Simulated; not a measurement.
**Run report: Ga48O72Si, single-point calculation (part 1 of 2)**

- system: Ga48O72Si (defect cell, 121 atoms in the cell)
- method: DFT, HSE06, PAW, plane waves (unnamed code)

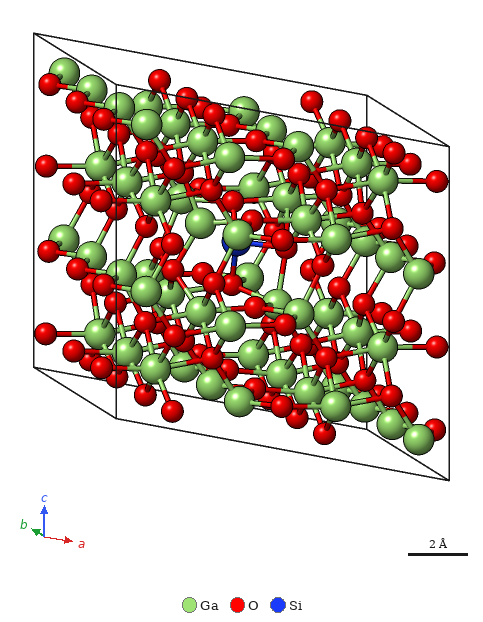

The structure (ball-and-stick view of the cell of the calculation, seen slightly off an axis). An atom can appear more than once, as a periodic image.

Input file:
```yaml
crystal:
  lattice:
    - [12.277475, 0.000000, 0.000875]
    - [0.000000, 9.141769, 0.000000]
    - [-2.757181, 0.000000, 11.289146]
  atoms:
    - { symbol: Ga, position: [0.411822, 0.166482, 0.102039] }
    - { symbol: Ga, position: [0.405938, 0.157750, 0.600864] }
    - { symbol: Ga, position: [0.410431, 0.499638, 0.100468] }
    - { symbol: Ga, position: [0.368517, 0.464737, 0.581944] }
    - { symbol: Ga, position: [0.410572, 0.831363, 0.103990] }
    - { symbol: Ga, position: [0.403827, 0.843387, 0.604204] }
    - { symbol: Ga, position: [0.158065, 0.162017, 0.153282] }
    - { symbol: Ga, position: [0.159354, 0.165012, 0.656529] }
    - { symbol: Ga, position: [0.156090, 0.495015, 0.150416] }
    - { symbol: Ga, position: [0.155832, 0.499174, 0.660427] }
    - { symbol: Ga, position: [0.155987, 0.832514, 0.154096] }
    - { symbol: Ga, position: [0.158518, 0.833229, 0.656679] }
    - { symbol: Ga, position: [0.090614, 0.000768, 0.397176] }
    - { symbol: Ga, position: [0.092581, 0.002569, 0.897062] }
    - { symbol: Ga, position: [0.097852, 0.332681, 0.397166] }
    - { symbol: Ga, position: [0.092273, 0.332669, 0.896215] }
    - { symbol: Ga, position: [0.090156, 0.665942, 0.398506] }
    - { symbol: Ga, position: [0.091726, 0.666865, 0.897278] }
    - { symbol: Ga, position: [0.908834, 0.000848, 0.106086] }
    - { symbol: Ga, position: [0.908991, 0.001448, 0.602407] }
    - { symbol: Ga, position: [0.910830, 0.330708, 0.101435] }
    - { symbol: Ga, position: [0.906954, 0.332253, 0.600418] }
    - { symbol: Ga, position: [0.910945, 0.665698, 0.101931] }
    - { symbol: Ga, position: [0.914416, 0.667376, 0.598537] }
    - { symbol: Ga, position: [0.658928, 0.000630, 0.159217] }
    - { symbol: Ga, position: [0.662767, 0.007887, 0.658537] }
    - { symbol: Ga, position: [0.661477, 0.331628, 0.150150] }
    - { symbol: Ga, position: [0.652470, 0.331786, 0.664673] }
    - { symbol: Ga, position: [0.661449, 0.667561, 0.152198] }
    - { symbol: Ga, position: [0.685808, 0.692113, 0.681889] }
    - { symbol: Ga, position: [0.340902, 0.991524, 0.341201] }
    - { symbol: Ga, position: [0.340479, 0.000088, 0.844993] }
    - { symbol: Ga, position: [0.333602, 0.322899, 0.332861] }
    - { symbol: Ga, position: [0.341205, 0.332062, 0.842342] }
    - { symbol: Ga, position: [0.322779, 0.658225, 0.334030] }
    - { symbol: Ga, position: [0.341087, 0.666917, 0.843071] }
    - { symbol: Ga, position: [0.588515, 0.162115, 0.398015] }
    - { symbol: Ga, position: [0.588678, 0.166791, 0.897510] }
    - { symbol: Ga, position: [0.601445, 0.477554, 0.380083] }
    - { symbol: Ga, position: [0.589531, 0.501874, 0.894209] }
    - { symbol: Ga, position: [0.603248, 0.835575, 0.404600] }
    - { symbol: Ga, position: [0.590579, 0.835720, 0.899384] }
    - { symbol: Ga, position: [0.841120, 0.167931, 0.344047] }
    - { symbol: Ga, position: [0.842928, 0.169994, 0.843370] }
    - { symbol: Ga, position: [0.847272, 0.499451, 0.339487] }
    - { symbol: Ga, position: [0.845720, 0.499507, 0.844472] }
    - { symbol: Ga, position: [0.842413, 0.833621, 0.343137] }
    - { symbol: Ga, position: [0.850277, 0.843011, 0.854882] }
    - { symbol: O, position: [0.332913, 0.158872, 0.442362] }
    - { symbol: O, position: [0.335363, 0.167129, 0.945834] }
    - { symbol: O, position: [0.289570, 0.481826, 0.423594] }
    - { symbol: O, position: [0.335889, 0.500443, 0.944145] }
    - { symbol: O, position: [0.336866, 0.820120, 0.446107] }
    - { symbol: O, position: [0.336080, 0.832201, 0.946691] }
    - { symbol: O, position: [0.328232, 0.160217, 0.217182] }
    - { symbol: O, position: [0.326182, 0.162698, 0.719806] }
    - { symbol: O, position: [0.326233, 0.498435, 0.216588] }
    - { symbol: O, position: [0.322921, 0.497733, 0.719529] }
    - { symbol: O, position: [0.327332, 0.826389, 0.220526] }
    - { symbol: O, position: [0.326367, 0.831164, 0.720380] }
    - { symbol: O, position: [0.004803, 0.169001, 0.375172] }
    - { symbol: O, position: [0.004437, 0.167866, 0.871015] }
    - { symbol: O, position: [0.007043, 0.496609, 0.372852] }
    - { symbol: O, position: [0.006234, 0.499339, 0.871843] }
    - { symbol: O, position: [0.003661, 0.833368, 0.373333] }
    - { symbol: O, position: [0.007254, 0.835426, 0.872933] }
    - { symbol: O, position: [0.168354, 0.997473, 0.053464] }
    - { symbol: O, position: [0.169030, 0.998430, 0.554034] }
    - { symbol: O, position: [0.169261, 0.329900, 0.051395] }
    - { symbol: O, position: [0.173237, 0.332713, 0.556120] }
    - { symbol: O, position: [0.166487, 0.665118, 0.053569] }
    - { symbol: O, position: [0.165012, 0.665141, 0.555664] }
    - { symbol: O, position: [0.833228, 0.001150, 0.445407] }
    - { symbol: O, position: [0.836331, 0.007686, 0.949234] }
    - { symbol: O, position: [0.827151, 0.338167, 0.443880] }
    - { symbol: O, position: [0.834751, 0.334963, 0.944385] }
    - { symbol: O, position: [0.833439, 0.663551, 0.443770] }
    - { symbol: O, position: [0.836952, 0.668139, 0.944503] }
    - { symbol: O, position: [0.173372, 0.994468, 0.280334] }
    - { symbol: O, position: [0.173573, 0.999172, 0.780505] }
    - { symbol: O, position: [0.166832, 0.321924, 0.269637] }
    - { symbol: O, position: [0.173278, 0.331470, 0.780065] }
    - { symbol: O, position: [0.163184, 0.668286, 0.273682] }
    - { symbol: O, position: [0.172954, 0.667058, 0.780888] }
    - { symbol: O, position: [0.826335, 0.000046, 0.221176] }
    - { symbol: O, position: [0.830468, 0.006359, 0.722310] }
    - { symbol: O, position: [0.828457, 0.330688, 0.217661] }
    - { symbol: O, position: [0.822585, 0.339218, 0.715376] }
    - { symbol: O, position: [0.829428, 0.666845, 0.218175] }
    - { symbol: O, position: [0.839772, 0.665087, 0.722405] }
    - { symbol: O, position: [0.497099, 0.998390, 0.129011] }
    - { symbol: O, position: [0.499491, 0.000250, 0.626909] }
    - { symbol: O, position: [0.498747, 0.333928, 0.130652] }
    - { symbol: O, position: [0.488315, 0.323978, 0.633179] }
    - { symbol: O, position: [0.498897, 0.664989, 0.136623] }
    - { symbol: O, position: [0.526074, 0.712767, 0.637757] }
    - { symbol: O, position: [0.505364, 0.991361, 0.376051] }
    - { symbol: O, position: [0.502621, 0.000126, 0.870320] }
    - { symbol: O, position: [0.499079, 0.331073, 0.374739] }
    - { symbol: O, position: [0.503788, 0.334674, 0.873958] }
    - { symbol: O, position: [0.509080, 0.655847, 0.394957] }
    - { symbol: O, position: [0.503812, 0.669266, 0.868834] }
    - { symbol: O, position: [0.666290, 0.163909, 0.053421] }
    - { symbol: O, position: [0.664043, 0.174176, 0.555460] }
    - { symbol: O, position: [0.667107, 0.500938, 0.050033] }
    - { symbol: O, position: [0.637235, 0.511631, 0.551556] }
    - { symbol: O, position: [0.666902, 0.835233, 0.055282] }
    - { symbol: O, position: [0.684652, 0.840982, 0.559516] }
    - { symbol: O, position: [0.671661, 0.167253, 0.281284] }
    - { symbol: O, position: [0.673267, 0.170115, 0.782959] }
    - { symbol: O, position: [0.679100, 0.500308, 0.270717] }
    - { symbol: O, position: [0.674311, 0.507270, 0.778819] }
    - { symbol: O, position: [0.674077, 0.829249, 0.281500] }
    - { symbol: O, position: [0.684234, 0.846961, 0.792447] }
    - { symbol: O, position: [0.996996, 0.164543, 0.126344] }
    - { symbol: O, position: [0.996771, 0.168211, 0.625476] }
    - { symbol: O, position: [0.996021, 0.497969, 0.124899] }
    - { symbol: O, position: [0.996230, 0.497140, 0.625422] }
    - { symbol: O, position: [0.994877, 0.834208, 0.124502] }
    - { symbol: O, position: [0.997253, 0.835677, 0.626689] }
    - { symbol: Si, position: [0.507415, 0.590277, 0.533688] }
  symmetry: { detect: false }
kpoints:
  mp_grid: { grid: [1, 1, 1], shift: [0.25, 0.25, 0.25] }
hamiltonian:
  xc: hse06
scf:
  occupations: { method: fermi_dirac, width: 0.01 }
output:
  forces: true
  eigenvalues: true
  populations: true
  eigenstates: { kpoints: [[0.25, 0.25, 0.25]], e_range: [-6.0, 6.0], localisation: true }
```

Launched with:
```bash
dft run in.yaml --threads 4 --pin off --max-ram 42750MiB --runs-dir r --events-out ev --progress --plain --backend cuda --devices 0, --max-vram 37GiB
```

The program's output:
```
Pseudopotentials: kind: paw
Functional definition: HSE06
  parameter a = 0.25
  parameter omega = 0.11/bohr
  exchange = pbe_x - a*pbe_x_sr(omega) + a*exact_x_sr(omega)
  correlation = pbe_c
Crystal: 121 atoms, lattice volume = 1267.091 Å³
Basis set: ecut = 420 eV, 24771 PW (Γ), exchange–correlation on 180×128×160 points (8 copies of the dense FFT grid, shifted against one another)
Bands: 651, of which v1, the nominal top of the filled ones, is band 530 counted from 1 (529 counted from 0)
Symmetry: 1 space group operations
k-points: 1
Non-local potential: Ga, projectors of the file, l = 0: 2, l = 1: 2, l = 2: 3, l = 3: 1
Non-local potential: O, projectors of the file, l = 0: 2, l = 1: 2, l = 2: 1
Non-local potential: Si, projectors of the file, l = 0: 2, l = 1: 2, l = 2: 2
PAW form: soft (Blöchl's): semilocal exchange-correlation on the pseudo side does not see the compensation charge
PAW frozen core: Ga, regenerated for the run's functional, and the local potential with it (the file was generated under x = pbe(κ = 0.804, μ = 0.2195149727645171), c = pbe(β = 0.06672455060314922))
PAW frozen core: O, regenerated for the run's functional, and the local potential with it (the file was generated under x = pbe(κ = 0.804, μ = 0.2195149727645171), c = pbe(β = 0.06672455060314922))
PAW frozen core: Si, regenerated for the run's functional, and the local potential with it (the file was generated under x = pbe(κ = 0.804, μ = 0.2195149727645171), c = pbe(β = 0.06672455060314922))
PAW one-centre angular grid: Ga, 590 points (default); XC on 64 Gauss nodes
PAW one-centre angular grid: O, 110 points (default); XC on 96 Gauss nodes
PAW one-centre angular grid: Si, 110 points (default); XC on 64 Gauss nodes
Initial density: superposition of atomic densities (neutral atoms: chi_scale 0, normalization atom), corrected by the library's trained network
Initial wavefunctions: pseudopotential atomic-orbital guess
Functional: x = pbe(κ = 0.804, μ = 0.2195149727645171), c = pbe(β = 0.06672455060314922), warm-up for x = pbe(κ = 0.804, μ = 0.2195149727645171) + 0.25 (exact − pbe) at short range (hse, ω = 0.20786987370883472 Å⁻¹), c = pbe(β = 0.06672455060314922); HSE06 as pw.x's `hse` composes it (authors' and Libxc's form: `xc: wpbeh`)
SCF iter   1: F=—  HF=-223110.161794 eV  |F-HF|=—  |Δ(HF+E_count)|=         —  Δρ=2.86e-3  dr2=1.24e-1  ethr=1.77e-3  ⟨swp⟩=13.0  Hψ=2903  notcnv=0
preconditioner: auto → none  [insulator: Δε(μ)=0.697 eV  Ē_g=17.678 eV  σ=0.010 eV  W_gap=1.00  n_scr=390 (ndim 8)  ℏωp=34.0 eV  f_vac=0.013  D(μ)=0.00/eV (n_scr^D=0)]
SCF iter   2: F=—  HF=-223110.195603 eV  |F-HF|=—  |Δ(HF+E_count)|=   3.38e-2  Δρ=2.23e-3  dr2=1.57e-1  ethr=1.17e-5  ⟨swp⟩=9.0  Hψ=2156  notcnv=0  defer=12
SCF iter   3: F=—  HF=-223110.169482 eV  |F-HF|=—  |Δ(HF+E_count)|=   2.61e-2  Δρ=1.04e-3  dr2=1.67e-2  ethr=1.17e-5  ⟨swp⟩=8.0  Hψ=1808  notcnv=0  defer=35
SCF iter   4: F=—  HF=-223110.169849 eV  |F-HF|=—  |Δ(HF+E_count)|=   3.67e-4  Δρ=5.65e-4  dr2=4.98e-3  ethr=1.58e-6  ⟨swp⟩=8.0  Hψ=1782  notcnv=0  defer=15
iter 5 solved again at ethr=3.22e-8 eV; its pass at ethr=4.70e-7 eV (dr2=3.41e-4 eV) is discarded
SCF iter   5: F=—  HF=-223110.169482 eV  |F-HF|=—  |Δ(HF+E_count)|=   3.67e-4  Δρ=1.67e-4  dr2=3.45e-4  ethr=3.22e-8  ⟨swp⟩=5.0  Hψ=2901  notcnv=0  defer=9
SCF iter   6: F=—  HF=-223110.169549 eV  |F-HF|=—  |Δ(HF+E_count)|=   6.71e-5  Δρ=7.34e-5  dr2=6.05e-5  ethr=3.22e-8  ⟨swp⟩=8.0  Hψ=1411  notcnv=0  defer=6
SCF iter   7: F=-223110.169569 eV  HF=-223110.169565 eV  |F-HF|=4.11e-6  |Δ(HF+E_count)|=   1.62e-5  Δρ=3.56e-5  dr2=1.01e-5  ethr=5.71e-9  ⟨swp⟩=5.0  Hψ=1346  notcnv=0  defer=6
SCF 1 stopped early in 7 iterations: F = -223110.169569 eV  dr2 = 1.01e-5
  greatest PAW one-centre occupation: 0.998 electrons in one spin orbital (limit 2), on the Ga atom at site 6 (counted from 0), in its partial waves of l = 2
Initial density: handed on by an earlier stage of this run
Initial wavefunctions: those handed on with the density
Functional: x = pbe(κ = 0.804, μ = 0.2195149727645171) + 0.25 (exact − pbe) at short range (hse, ω = 0.20786987370883472 Å⁻¹), c = pbe(β = 0.06672455060314922); HSE06 as pw.x's `hse` composes it (authors' and Libxc's form: `xc: wpbeh`)
Exchange kernel: α = 0.2500, screened, ω = 0.2079 Å⁻¹, Wigner–Seitz truncation, v(0) = 933.6436 eV·Å³, q-mesh 1×1×1, nearest image of the exchange supercell L = 9.14 Å, pair-density grid 60×45×54, without the augmentation charges, whose exchange is taken in its separable form (sized by the pseudopotential files, 80×64×80 at the most), smooth part of the exchange summed in real space on grids 66×42
Frozen-core exchange: fock
SCF iter   1: F=—  HF=-223126.485402 eV  |F-HF|=—  |Δ(HF+E_count)|=         —  Δρ=1.70e-2  dr2=1.58e0  ethr=9.54e-9  ⟨swp⟩=20.0  Hψ=4314  notcnv=0
preconditioner: auto → none  [insulator: Δε(μ)=0.865 eV  Ē_g=20.862 eV  σ=0.010 eV  W_gap=1.00  n_scr=390 (ndim 8)  ℏωp=34.0 eV  f_vac=0.012  D(μ)=0.00/eV (n_scr^D=0)]
SCF iter   2: F=—  HF=-223125.792099 eV  |F-HF|=—  |Δ(HF+E_count)|=   6.93e-1  Δρ=5.57e-3  dr2=1.96e-1  ethr=9.54e-9  ⟨swp⟩=5.0  Hψ=3214  notcnv=0
SCF iter   3: F=—  HF=-223126.314497 eV  |F-HF|=—  |Δ(HF+E_count)|=   5.22e-1  Δρ=4.29e-3  dr2=1.02e-1  ethr=9.54e-9  ⟨swp⟩=6.0  Hψ=3240  notcnv=0
SCF iter   4: F=—  HF=-223126.293676 eV  |F-HF|=—  |Δ(HF+E_count)|=   2.08e-2  Δρ=1.35e-3  dr2=9.59e-3  ethr=9.54e-9  ⟨swp⟩=5.0  Hψ=2803  notcnv=0
SCF iter   5: F=—  HF=-223126.303784 eV  |F-HF|=—  |Δ(HF+E_count)|=   1.01e-2  Δρ=8.90e-4  dr2=1.52e-2  ethr=9.54e-9  ⟨swp⟩=6.0  Hψ=2798  notcnv=0
SCF iter   6: F=—  HF=-223126.303891 eV  |F-HF|=—  |Δ(HF+E_count)|=   1.07e-4  Δρ=6.61e-4  dr2=1.74e-2  ethr=9.54e-9  ⟨swp⟩=5.0  Hψ=2828  notcnv=0
SCF iter   7: F=—  HF=-223126.300732 eV  |F-HF|=—  |Δ(HF+E_count)|=   3.16e-3  Δρ=3.14e-4  dr2=2.66e-3  ethr=9.54e-9  ⟨swp⟩=5.0  Hψ=2223  notcnv=0
SCF iter   8: F=-223126.300047 eV  HF=-223126.300175 eV  |F-HF|=1.28e-4  |Δ(HF+E_count)|=   5.56e-4  Δρ=7.18e-5  dr2=1.65e-4  ethr=9.54e-9  ⟨swp⟩=5.0  Hψ=1750  notcnv=0
SCF 2 stopped early in 8 iterations: F = -223126.300047 eV  dr2 = 1.65e-4
  Residual-converged pass: ⟨swp⟩=4.0  Hψ=1712  notcnv=0  max |occ|·‖R‖ = 6.0e-6 eV (tolerance 6.7e-6 eV)  dr2=1.65e-4  dr2_onsite=2.84e-6  max |Δocc| = 0.0e0
hybrid outer 1: dexx = +5.719e-1 eV, tail = 1.67e-3 eV
SCF iter   1: F=—  HF=-223126.283129 eV  |F-HF|=—  |Δ(HF+E_count)|=         —  Δρ=5.12e-5  dr2=2.77e-5  ethr=7.87e-7  ⟨swp⟩=13.0  Hψ=1629  notcnv=0
preconditioner: auto → none  [insulator: Δε(μ)=0.857 eV  Ē_g=20.755 eV  σ=0.010 eV  W_gap=1.00  n_scr=390 (ndim 8)  ℏωp=34.0 eV  f_vac=0.017  D(μ)=0.00/eV (n_scr^D=0)]
SCF iter   2: F=—  HF=-223126.283186 eV  |F-HF|=—  |Δ(HF+E_count)|=   5.75e-5  Δρ=2.66e-5  dr2=1.13e-5  ethr=2.01e-9  ⟨swp⟩=6.0  Hψ=2407  notcnv=0
SCF iter   3: F=—  HF=-223126.283184 eV  |F-HF|=—  |Δ(HF+E_count)|=   1.69e-6  Δρ=1.04e-5  dr2=9.79e-7  ethr=9.57e-10  ⟨swp⟩=4.0  Hψ=1303  notcnv=0
SCF iter   4: F=—  HF=-223126.283186 eV  |F-HF|=—  |Δ(HF+E_count)|=   1.62e-6  Δρ=7.80e-6  dr2=6.49e-7  ethr=8.02e-11  ⟨swp⟩=8.0  Hψ=1783  notcnv=0  defer=14
SCF iter   5: F=—  HF=-223126.283186 eV  |F-HF|=—  |Δ(HF+E_count)|=   7.15e-8  Δρ=1.45e-6  dr2=3.27e-8  ethr=6.03e-11  ⟨swp⟩=8.0  Hψ=1420  notcnv=0  defer=7
SCF iter   6: F=-223126.283186 eV  HF=-223126.283186 eV  |F-HF|=1.89e-9  |Δ(HF+E_count)|=   1.92e-9  Δρ=7.79e-7  dr2=1.18e-8  ethr=3.06e-12 (applied; sched 2.17e-12)  ⟨swp⟩=7.0  Hψ=1324  notcnv=0  defer=4
SCF 3 converged in 6 iterations: F = -223126.283186 eV  dr2 = 1.18e-8
  Residual-converged pass: ⟨swp⟩=3.0  Hψ=1190  notcnv=0  max |occ|·‖R‖ = 3.4e-6 eV (tolerance 3.5e-6 eV)  dr2=1.21e-8  dr2_onsite=6.74e-10  max |Δocc| = 0.0e0
hybrid outer 2: dexx = +3.152e-5 eV, tail = 5.19e-7 eV, Δε = 3.15e-3 eV (about 6.37e-5 eV left of the loop's levels), ΔF = 1.02e-2 eV/Å (tail 1.26e-3)
SCF iter   1: F=—  HF=-223126.283179 eV  |F-HF|=—  |Δ(HF+E_count)|=         —  Δρ=2.21e-6  dr2=6.05e-8  ethr=2.45e-10  ⟨swp⟩=20.0  Hψ=1954  notcnv=7
SCF iter   2: F=-223126.283179 eV  HF=-223126.283179 eV  |F-HF|=2.39e-9  |Δ(HF+E_count)|=   1.20e-8  Δρ=5.31e-7  dr2=6.65e-9  ethr=4.97e-12  ⟨swp⟩=4.0  Hψ=1625  notcnv=0
SCF 4 converged in 2 iterations: F = -223126.283179 eV  dr2 = 6.65e-9
  Residual-converged pass: ⟨swp⟩=2.0  Hψ=1181  notcnv=0  max |occ|·‖R‖ = 2.5e-6 eV (tolerance 3.6e-6 eV)  dr2=6.74e-9  dr2_onsite=3.80e-10  max |Δocc| = 0.0e0
```

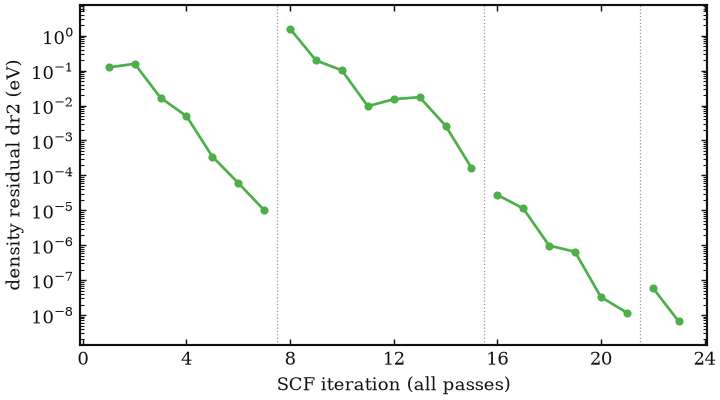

Convergence of the self-consistent field: density residual dr2 against the SCF iteration. The run starts with a semilocal functional; after that each stretch between dotted lines is one SCF of the hybrid functional between two exact rebuilds of the exchange operator by the outer loop. Early passes are stopped at a loose threshold. The passes take 7, 8, 6 and 2 iterations.

The HSE06 single point behind this (121 atoms in its input) took 2.4 min of wall time on one NVIDIA H100 GPU, with 4 threads of AMD EPYC 7R13. The host was shared, and the unnamed code was a development build.
